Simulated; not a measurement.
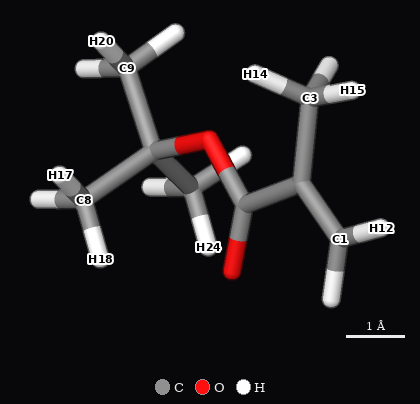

**Figure 1.** The structure (stick view, seen at a tilt; atoms are numbered from 1 in the order of the input).

**C$_{8}$H$_{14}$O$_{2}$: frequency calculation**

System: C$_{8}$H$_{14}$O$_{2}$, SMILES C=C(C)C(=O)OC(C)(C)C.
Method: HF/STO-3G, RHF.

The geometry was optimised with HF/STO-3G. Figures and captions count atoms from 1; the log counts them from 0 in places.

Input file:
```yaml
crystal:
  periodic: [false, false, false]
  atoms:
    - {symbol: C, position_ang: [-0.051924, -2.558537, -2.385727]}
    - {symbol: C, position_ang: [0.478617, -1.820663, -1.436516]}
    - {symbol: C, position_ang: [1.890544, -2.008642, -0.897386]}
    - {symbol: C, position_ang: [-0.366563, -0.701806, -0.829971]}
    - {symbol: O, position_ang: [-1.509967, -0.445479, -1.166969]}
    - {symbol: O, position_ang: [0.344355, -0.022386, 0.151719]}
    - {symbol: C, position_ang: [-0.331554, 1.072818, 0.821219]}
    - {symbol: C, position_ang: [-1.586747, 0.582293, 1.596445]}
    - {symbol: C, position_ang: [0.732127, 1.588848, 1.828781]}
    - {symbol: C, position_ang: [-0.701092, 2.210196, -0.172221]}
    - {symbol: H, position_ang: [-1.062117, -2.380536, -2.731241]}
    - {symbol: H, position_ang: [0.487522, -3.367302, -2.860229]}
    - {symbol: H, position_ang: [2.479297, -1.105839, -1.040846]}
    - {symbol: H, position_ang: [1.868858, -2.222312, 0.168515]}
    - {symbol: H, position_ang: [2.382911, -2.830523, -1.407590]}
    - {symbol: H, position_ang: [-1.971542, 1.390269, 2.209717]}
    - {symbol: H, position_ang: [-1.324486, -0.248532, 2.244022]}
    - {symbol: H, position_ang: [-2.365218, 0.263338, 0.912877]}
    - {symbol: H, position_ang: [1.621092, 1.917158, 1.299611]}
    - {symbol: H, position_ang: [1.011848, 0.797063, 2.516456]}
    - {symbol: H, position_ang: [0.337122, 2.423270, 2.399089]}
    - {symbol: H, position_ang: [0.172598, 2.503130, -0.746036]}
    - {symbol: H, position_ang: [-1.055827, 3.072937, 0.381707]}
    - {symbol: H, position_ang: [-1.479876, 1.891217, -0.855417]}
basis:
  gaussian:
    orbitals: STO-3G
total_charge: 0
hamiltonian:
  xc: hf
phonons:
  temperatures: {t_min: 298.15, t_max: 298.15, t_step: 1}
```

Run on 1 thread of Arm Neoverse V1, 24 GiB of memory available, shared host.

Run as:
```bash
dft run molecule.yaml --threads 1 --pin off --max-ram 3480MiB --events-out events.jsonl --progress --plain --runs-dir runs
```

Log:
```
Functional definition: HF
  name "HF"
  exchange = exact_x
  correlation = 0
995 factors; integrals over basis functions are off by at most 1.3e-5 eV
mean field evaluation 1: about -12377.1212 eV, gradient 4.1e1 eV
mean field evaluation 2: about -12377.5736 eV, gradient 4.1e1 eV
mean field evaluation 4: about -12383.1992 eV, gradient 4.5e0 eV
mean field evaluation 8: about -12383.3056 eV, gradient 2.0e-1 eV
mean field -12383.30589038 eV, -455.0780977653 hartree, gradient 1.8e-5 eV, S^2 0.000000; 0 other end points of the search recorded, 0 dependent functions left out
the calculation of the forces begins
reference -12383.30589038 eV, -455.0780977653 hartree; 39, 39 occupied and 25, 25 virtual orbitals, 995 factors
these checks for a lower state are left out or cut short: stability, starts, cluster_reference, orbital_swaps, neighbouring_geometries, increment
995 factors; integrals over basis functions are off by at most 1.3e-5 eV
mean field -12383.30562836 eV, -455.0780881363 hartree, gradient 1.4e-6 eV, S^2 0.000000; 0 other end points of the search recorded, 0 dependent functions left out
[... from here on the field's lines of each further geometry are left out, up to the last ...]
the calculation of the forces begins
reference -12383.30581864 eV, -455.0780951288 hartree; 39, 39 occupied and 25, 25 virtual orbitals, 995 factors
these checks for a lower state are left out or cut short: stability, starts, cluster_reference, orbital_swaps, neighbouring_geometries, increment
995 factors; integrals over basis functions are off by at most 1.3e-5 eV
mean field -12383.30581916 eV, -455.0780951481 hartree, gradient 1.4e-6 eV, S^2 0.000000; 0 other end points of the search recorded, 0 dependent functions left out
the calculation of the forces begins
reference -12383.30581916 eV, -455.0780951481 hartree; 39, 39 occupied and 25, 25 virtual orbitals, 995 factors
Total energy: -12383.30589038 eV, -455.0780977653 hartree
Atom 0 at    -0.051924    -2.558537    -2.385727 Å, force     0.000186    -0.000455     0.000427 eV/Å
Atom 1 at     0.478617    -1.820663    -1.436516 Å, force     0.000233     0.000301     0.000047 eV/Å
Atom 2 at     1.890544    -2.008642    -0.897386 Å, force    -0.000123     0.000172    -0.000177 eV/Å
Atom 3 at    -0.366563    -0.701806    -0.829971 Å, force    -0.001676     0.000344    -0.000245 eV/Å
Atom 4 at    -1.509967    -0.445479    -1.166969 Å, force     0.000506    -0.000212    -0.000276 eV/Å
Atom 5 at     0.344355    -0.022386     0.151719 Å, force     0.000757    -0.000214     0.000309 eV/Å
Atom 6 at    -0.331554     1.072818     0.821219 Å, force     0.000128    -0.000055     0.000007 eV/Å
Atom 7 at    -1.586747     0.582293     1.596445 Å, force     0.000212     0.000141    -0.000179 eV/Å
Atom 8 at     0.732127     1.588848     1.828781 Å, force    -0.000323    -0.000035    -0.000160 eV/Å
Atom 9 at    -0.701092     2.210196    -0.172221 Å, force     0.000136    -0.000132     0.000268 eV/Å
Atom 10 at    -1.062117    -2.380536    -2.731241 Å, force    -0.000044     0.000049    -0.000039 eV/Å
Atom 11 at     0.487522    -3.367302    -2.860229 Å, force    -0.000044    -0.000024    -0.000154 eV/Å
Atom 12 at     2.479297    -1.105839    -1.040846 Å, force     0.000059     0.000041    -0.000002 eV/Å
Atom 13 at     1.868858    -2.222312     0.168515 Å, force     0.000027     0.000034     0.000060 eV/Å
Atom 14 at     2.382911    -2.830523    -1.407590 Å, force     0.000001    -0.000010    -0.000031 eV/Å
Atom 15 at    -1.971542     1.390269     2.209717 Å, force    -0.000073    -0.000000     0.000053 eV/Å
Atom 16 at    -1.324486    -0.248532     2.244022 Å, force    -0.000043    -0.000012     0.000088 eV/Å
Atom 17 at    -2.365218     0.263338     0.912877 Å, force    -0.000061    -0.000047     0.000019 eV/Å
Atom 18 at     1.621092     1.917158     1.299611 Å, force     0.000053     0.000007     0.000009 eV/Å
Atom 19 at     1.011848     0.797063     2.516456 Å, force     0.000037    -0.000067     0.000069 eV/Å
Atom 20 at     0.337122     2.423270     2.399089 Å, force     0.000067     0.000000     0.000025 eV/Å
Atom 21 at     0.172598     2.503130    -0.746036 Å, force     0.000020     0.000097    -0.000000 eV/Å
Atom 22 at    -1.055827     3.072937     0.381707 Å, force    -0.000044     0.000073    -0.000036 eV/Å
Atom 23 at    -1.479876     1.891217    -0.855417 Å, force     0.000009     0.000002    -0.000081 eV/Å
Dipole moment:     0.182853     0.020072     0.110070 e Å
Vibrations: 44.39 64.34 128.51 145.69 168.76 203.96 241.93 259.21 259.66 338.72 369.51 369.64 412.53 423.45 472.77 502.05 548.45 669.56 724.08 874.74 928.01 949.61 1083.55 1108.34 1109.99 1138.53 1145.09 1164.01 1207.91 1227.35 1242.17 1271.48 1399.54 1504.23 1514.95 1543.61 1565.59 1678.39 1712.02 1718.27 1731.30 1735.17 1810.75 1813.24 1817.13 1822.69 1823.87 1824.85 1829.22 1842.37 2041.82 2092.25 3565.68 3573.21 3577.68 3578.24 3654.52 3736.52 3756.02 3756.72 3757.99 3760.23 3761.76 3772.48 3773.97 3812.60 cm⁻¹, zero-point energy 6.661476 eV
```

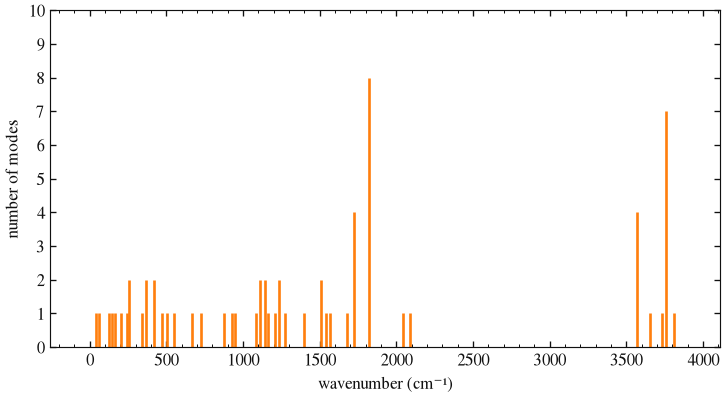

**Figure 2.** Harmonic vibrational wavenumbers from the force constants; neighbouring modes closer than 17 cm⁻¹ are counted in one stick. 66 modes from 44 to 3813 cm⁻¹, none imaginary.

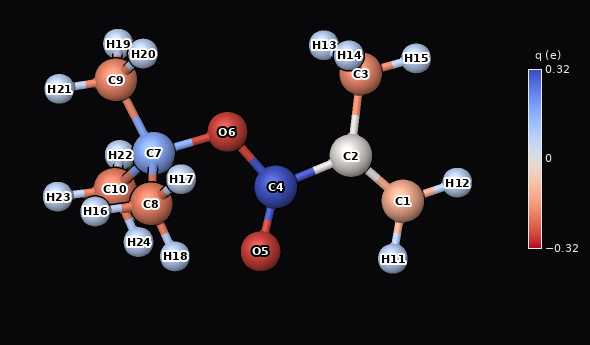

**Figure 3.** Mulliken charges, as the colour of each atom (ball-and-stick view, seen at a tilt; atoms are numbered from 1 in the order of the input). By element: C −0.20 to +0.31, O −0.27 and H +0.06 to +0.08 e.

Results in brief:

```json
{"quantity": "outcome", "value": "converged"}
{"quantity": "total energy", "value": "−455.078098 hartree"}
{"quantity": "basis functions", "value": "64"}
{"quantity": "largest force", "value": "0.002 eV/Å"}
{"quantity": "zero-point energy", "value": "0.244805 hartree"}
{"quantity": "dipole moment", "value": "1.03 D"}
{"quantity": "wavenumbers, lowest and highest", "value": "44 and 3813 cm⁻¹"}
{"quantity": "wall time", "value": "9.5 min"}
{"quantity": "peak memory", "value": "0.15 GiB"}
```
